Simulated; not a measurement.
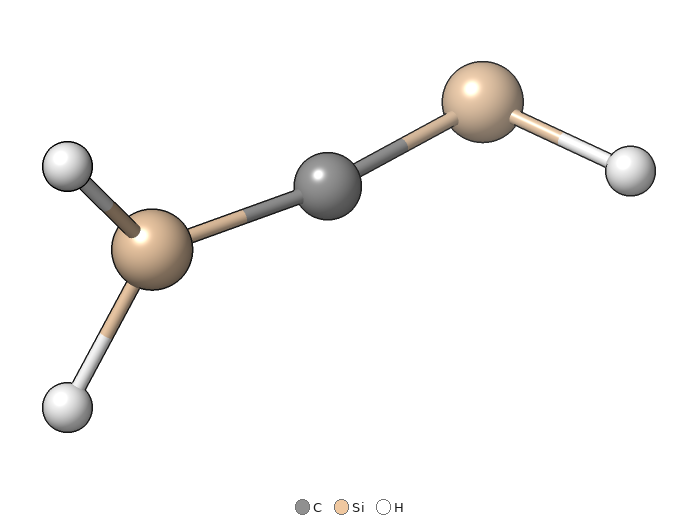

The species has charge −1 and is a spin singlet. The computed structure is the end point of a PBE0-D4/def2-TZVPD optimisation. No frequency run is at hand to confirm it as a minimum. Properties computed with RKS PBE0-D4/def2-TZVPPD.

Predict the main results.

The species is CH3Si2(-).
- HOMO energy (Kohn–Sham orbital): −0.62 eV

Time and hardware: the PBE0-D4/def2-TZVPPD run behind this (6 atoms in its input) needed 2.6 s of wall time on 2 threads of Arm Neoverse V2. The host was shared, so the time is rough. The program was a development build.
